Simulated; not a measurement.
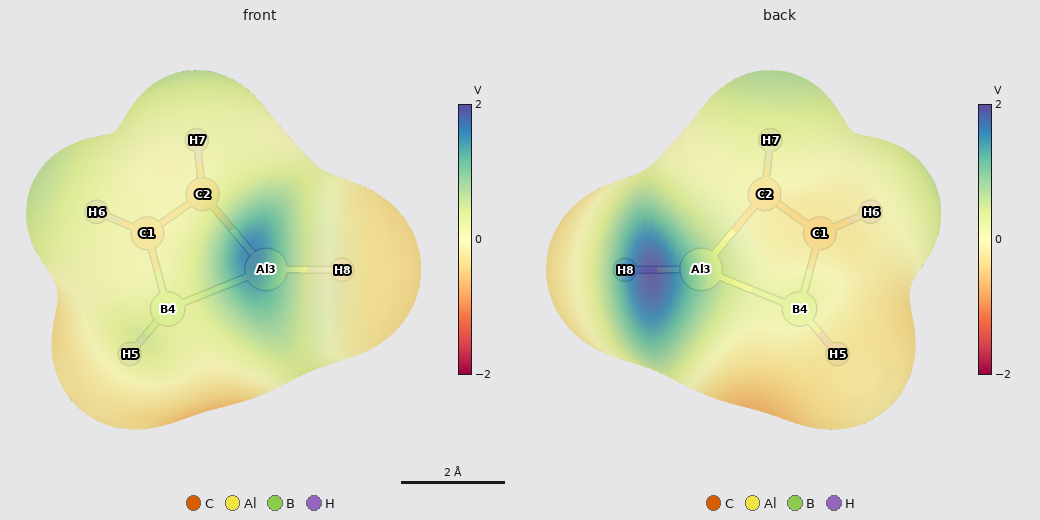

*C2H4AlB (SMILES [BH]1C=[CH][AlH]1). The molecular electrostatic potential painted on the density surface at 0.001 e/bohr³, seen from the front and from behind; the colour scale runs from red (negative) to blue (positive).*

Geometry: PBE0-D3(BJ)/def2-SVP.

The calculation used isolated molecule in a Gaussian basis; Kohn-Sham density functional theory, functional PBE0.

```xyz
8

C    -0.8630   -0.9675   -0.3053
C    -0.2520    0.2692   -0.3266
Al   -1.9610    1.1567   -0.6409
B    -2.3128   -0.7229    0.1629
H    -2.9601   -1.4497    0.8757
H    -0.3157   -1.9194   -0.3955
H     0.8389    0.3784   -0.2495
H    -2.3449    2.4251   -1.5203
```

Where is the surface potential most negative and most positive?

The most negative region (about −0.6 V) lies over H5, the most positive (about +1.9 V) over Al3.

How polar is the molecule by this calculation?

Its dipole moment is 0.91 D.

Cost: the run behind this (8 atoms in its input) took 13 s on 2 threads of AMD EPYC (Zen 3). The command was `dft run input.yaml --threads 2 --pin off --max-ram 4350MiB --events-out events.jsonl --progress --plain --runs-dir runs`. The host was shared, so the time is rough. The program was a development build.
